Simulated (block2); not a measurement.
# PHF2 (difluorophosphine) at DMRG/ANO-RCC-MB

Aim: the vertical singlet–triplet gap of PHF2 (difluorophosphine) at DMRG/ANO-RCC-MB, from 2 runs. 

The results are computed with block2 0.5.4.

3 further runs of the same task are left out: 1 that didn't finish, 2 set aside as unsound or not needed.

### 1 The structure to begin with

The species is PHF2 (4 atoms), meant as a singlet with charge 0. SMILES: `FPF`. Geometry: relaxed at GFN2-xTB.

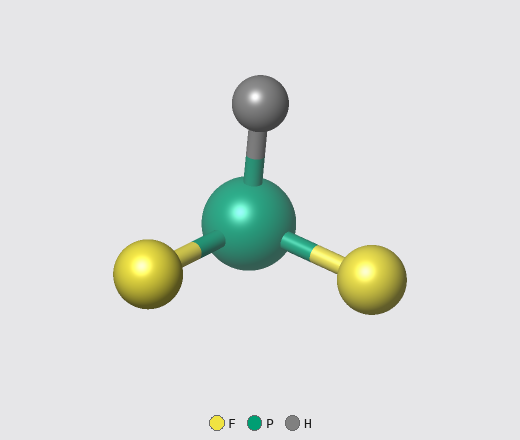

The structure, seen from a chosen angle (fluorine yellow, phosphorus teal, hydrogen grey).

### 2 The energy at DMRG/ANO-RCC-MB

make_fcidump.py reads:

```python
from pyscf import ao2mo, cc, dft, gto, mcscf, mp, scf
from pyscf.tools import fcidump

geom = """
F      1.200700     0.603880    -0.244050
P     -0.020800    -0.433020    -0.460000
F     -1.177160     0.665480    -0.195640
H     -0.002740    -0.836340     0.899690
"""
mol = gto.M(
    atom=geom,
    basis="ano-rcc-mb",
    charge=0,
    spin=0,
    verbose=3,
    max_memory=2000,
)
print("basis functions                = %d" % (mol.nao))
mf = scf.RHF(mol)
mf.conv_tol = 1e-10
mf.max_cycle = 200
mf.kernel()
if not mf.converged:
    mf = mf.newton().run(mf.mo_coeff, mf.mo_occ)
print("E(HF)                          = %.10f" % (mf.e_tot))
ref = mf
pt = mp.MP2(ref, frozen=7).run()
mycc = cc.CCSD(ref, frozen=7)
mycc.max_cycle = 150
mycc.kernel()
print(f"E(MP2)                         = {pt.e_tot:.10f}")
if mycc.converged:
    print(f"E(CCSD)                        = {mycc.e_tot:.10f}")
    print("E(CCSD(T))                     = %.10f" % (mycc.e_tot + mycc.ccsd_t()))
    print(f"T1 diagnostic                  = {mycc.get_t1_diagnostic():.4f}")
ks = dft.RKS(mol, xc="camb3lyp").set(conv_tol=1e-9, verbose=3).run()
if ks.converged:
    print(f"E(CAM-B3LYP)                   = {ks.e_tot:.8f}")
ks = dft.RKS(mol, xc="lda,vwn5").set(conv_tol=1e-9, verbose=3).run()
if ks.converged:
    print(f"E(SVWN5)                       = {ks.e_tot:.8f}")
ks = dft.RKS(mol, xc="r2scan").set(conv_tol=1e-9, verbose=3).run()
if ks.converged:
    print("E(r2SCAN)                      = %.8f" % (ks.e_tot))
occ_no, mo = mcscf.addons.make_natural_orbitals(mp.MP2(mf, frozen=7).run())
mf.mo_coeff = mo
cas = mcscf.CASCI(mf, 13, 20)
h1, ecore = cas.get_h1eff()
fcidump.from_integrals("FCIDUMP", h1, cas.get_h2eff(), 13, 20, nuc=ecore, ms=0)
ci = mcscf.CASCI(mf, 13, (10, 10))
ci.fix_spin_(ss=0)
ci.fcisolver.conv_tol = 1e-10
ci.fcisolver.max_cycle = 200
ci.kernel()
print(f"exact diagonalisation          = {ci.e_tot:.10f}")
```

input.conf reads:

```
sym c1
orbitals FCIDUMP
nelec 20
spin 0
irrep 1
occ 2 2 2 2 2 2 2 2 2 2 0 0 0
cbias 0.3
schedule
0 50 1E-09 1E-04
4 100 1E-09 1E-05
8 100 1E-10 0.0
end
maxiter 14
sweep_tol 1E-07
fiedler
mem 2g
num_thrds 1
prefix ./tmp
outputlevel 1
onepdm
```

On the command line:

```console
$ python make_fcidump.py && block2main input.conf
```

What it wrote:

```text
$ python make_fcidump.py
basis functions                = 20
converged SCF energy = -539.824318427243
E(HF)                          = -539.8243184272
E(RMP2) = -539.879237328927  E_corr = -0.05491890168419
E(SCS-RMP2) = -539.884897216381  E_corr = -0.060578789137869
E(CCSD) = -539.8969181267558  E_corr = -0.07259969951298284
E(MP2)                         = -539.8792373289
E(CCSD)                        = -539.8969181268
CCSD(T) correction = -0.00286528354557995
E(CCSD(T))                     = -539.8997834103
T1 diagnostic                  = 0.0117
converged SCF energy = -541.272312873508
E(CAM-B3LYP)                   = -541.27231287
converged SCF energy = -538.763669509983
E(SVWN5)                       = -538.76366951
converged SCF energy = -541.202924870548
E(r2SCAN)                      = -541.20292487
E(RMP2) = -539.879237328927  E_corr = -0.05491890168419
E(SCS-RMP2) = -539.884897216381  E_corr = -0.060578789137869
CASCI E = -539.900504644498  E(CI) = -93.8444049617026  S^2 = 0.0000000
exact diagonalisation          = -539.9005046445

$ block2main input.conf

********************************** INPUT START **********************************
sym                                                             c1
orbitals                                                   FCIDUMP
nelec                                                           20
spin                                                             0
irrep                                                            1
occ                                      2 2 2 2 2 2 2 2 2 2 0 0 0
cbias                                                          0.3
maxiter                                                         14
sweep_tol                                                    1E-07
fiedler
mem                                                             2g
num_thrds                                                        1
prefix                                                       ./tmp
outputlevel                                                      1
onepdm
schedule                  Sweep   0-   3 : Mmps =    50 Noise =    0.0001 DavTol =     1e-09
                          Sweep   4-   7 : Mmps =   100 Noise =     1e-05 DavTol =     1e-09
                          Sweep   8-  13 : Mmps =   100 Noise =         0 DavTol =     1e-10
********************************** INPUT END   **********************************

SPIN ADAPTED - REAL DOMAIN - DOUBLE PREC
qc mpo type =  QCTypes.Conventional
 UseMainStack = 0 MinDiskUsage = 1 MinMemUsage = 0 IBuf = 0 OBuf = 0
 FPCompression: prec = 1.00e-16 chunk = 1024
 IMain = 0 B / 134 MB DMain = 0 B / 687 MB ISeco = 0 B / 57.2 MB DSeco = 0 B / 1.01 GB
 OpenMP = 1 TBB = 0 BLIS = 0 MKL = NONE  SeqType = Tasked AlignType = None MKLIntLen = 4
 THREADING = 2 layers : Global | Operator BatchedGEMM
 NUMBER : Global = 1 Operator = 1 Quanta = 0 MKL = 1
 COMPLEX = 1 SINGLE-PREC = 1 KSYMM = 0
using fiedler reorder =  [12  7  6 11 10  9  8  1  0  2  3  4  5]
read integral finished 0.01606170501327142
integral sym error =            0
MinMPOMemUsage =  False
MPS =  CCRRRRRRRRRRR 0 2 < N=20 S=0 PG=0 >
GS INIT MPS BOND DIMS =       1     3    10    35    56    55    55    55    52    55    35    10     3     1
pre-mpo memory usage =  156 MB
build mpo start ...
build mpo finished ... Tread = 0.000 Twrite = 0.000 T = 0.022
simpl mpo start ...
simpl mpo finished ... Tread = 0.000 Twrite = 0.000 T = 0.072
GS MPO BOND DIMS =      18    25    36    51    70    93    93    70    51    36    25    18     1
build 1pdm mpo 0.15129825205076486
build identity mpo 0.15311977500095963
memory usage =  170 MB
para mpo finished 0.15404159703757614
env init finished 0.2741587640484795

Sweep =    0 | Direction =  forward | Bond dimension =   50 | Noise =  1.00e-04 | Dav threshold =  1.00e-09
Time elapsed =      0.455 | E =    -539.8950015471 | DW = 3.45093e-06

Sweep =    1 | Direction = backward | Bond dimension =   50 | Noise =  1.00e-04 | Dav threshold =  1.00e-09
Time elapsed =      0.941 | E =    -539.9003630098 | DE = -5.36e-03 | DW = 2.11979e-05

Sweep =    2 | Direction =  forward | Bond dimension =   50 | Noise =  1.00e-04 | Dav threshold =  1.00e-09
Time elapsed =      1.358 | E =    -539.9004129492 | DE = -4.99e-05 | DW = 3.78171e-05

Sweep =    3 | Direction = backward | Bond dimension =   50 | Noise =  1.00e-04 | Dav threshold =  1.00e-09
Time elapsed =      1.773 | E =    -539.9004481048 | DE = -3.52e-05 | DW = 2.27372e-05

Sweep =    4 | Direction =  forward | Bond dimension =  100 | Noise =  1.00e-05 | Dav threshold =  1.00e-09
Time elapsed =      2.639 | E =    -539.9004950199 | DE = -4.69e-05 | DW = 8.06411e-07

Sweep =    5 | Direction = backward | Bond dimension =  100 | Noise =  1.00e-05 | Dav threshold =  1.00e-09
Time elapsed =      3.818 | E =    -539.9005021052 | DE = -7.09e-06 | DW = 5.56102e-07

Sweep =    6 | Direction =  forward | Bond dimension =  100 | Noise =  1.00e-05 | Dav threshold =  1.00e-09
Time elapsed =      4.889 | E =    -539.9005021535 | DE = -4.83e-08 | DW = 1.28749e-06

Sweep =    7 | Direction = backward | Bond dimension =  100 | Noise =  1.00e-05 | Dav threshold =  1.00e-09
Time elapsed =      5.978 | E =    -539.9005029901 | DE = -8.37e-07 | DW = 5.58089e-07

Sweep =    8 | Direction =  forward | Bond dimension =  100 | Noise =  0.00e+00 | Dav threshold =  1.00e-10
Time elapsed =      7.158 | E =    -539.9005029925 | DE = -2.44e-09 | DW = 4.70267e-07

Final canonical form =  LLLLLLLLLLLLC 11
DMRG Energy = -539.900502992520614
npdm string = ['(C+D)0']

Build NPDM MPO | Nsites =    13 | Nmaxops =  2 | SymbolFree = T | Cutoff = 0.00e+00
 Site =     0 /    13 .. L =        4 R =        1 M =            0 Tmid = 0.000 T = 0.000
 Site =     1 /    13 .. L =        4 R =       25 M =           25 Tmid = 0.000 T = 0.000
 Site =     2 /    13 .. L =        4 R =       23 M =           23 Tmid = 0.000 T = 0.000
 Site =     3 /    13 .. L =        4 R =       21 M =           21 Tmid = 0.000 T = 0.000
 Site =     4 /    13 .. L =        4 R =       19 M =           19 Tmid = 0.000 T = 0.000
 Site =     5 /    13 .. L =        4 R =       17 M =           17 Tmid = 0.000 T = 0.000
 Site =     6 /    13 .. L =        4 R =       15 M =           15 Tmid = 0.000 T = 0.000
 Site =     7 /    13 .. L =        4 R =       13 M =           13 Tmid = 0.000 T = 0.000
 Site =     8 /    13 .. L =        4 R =       11 M =           11 Tmid = 0.000 T = 0.000
 Site =     9 /    13 .. L =        4 R =        9 M =            9 Tmid = 0.000 T = 0.000
 Site =    10 /    13 .. L =        4 R =        7 M =            7 Tmid = 0.000 T = 0.000
 Site =    11 /    13 .. L =        4 R =        5 M =            5 Tmid = 0.000 T = 0.000
 Site =    12 /    13 .. L =        1 R =        4 M =            4 Tmid = 0.000 T = 0.000
Ttotal =      0.000

Expectation | Direction = backward | BRA bond dimension =  100 | KET bond dimension =  100
Time elapsed =      0.116
NPDM Sorting | Nsites =    13 | Nmaxops =  2 | DotSite = 2 | SymbolFree = T | Compressed = T | LowMem = F | Mem = 1.32 KB
Ttotal =      0.000

DMRG OCC =   2.000 2.000 1.998 1.997 1.994 1.990 1.992 1.969 1.968 1.963 0.048 0.046 0.035
```

It took 30 s on 1 thread of Arm Neoverse N1, shared host; peak memory 0.19 GiB.

(Part 1 of 2 ends here.)
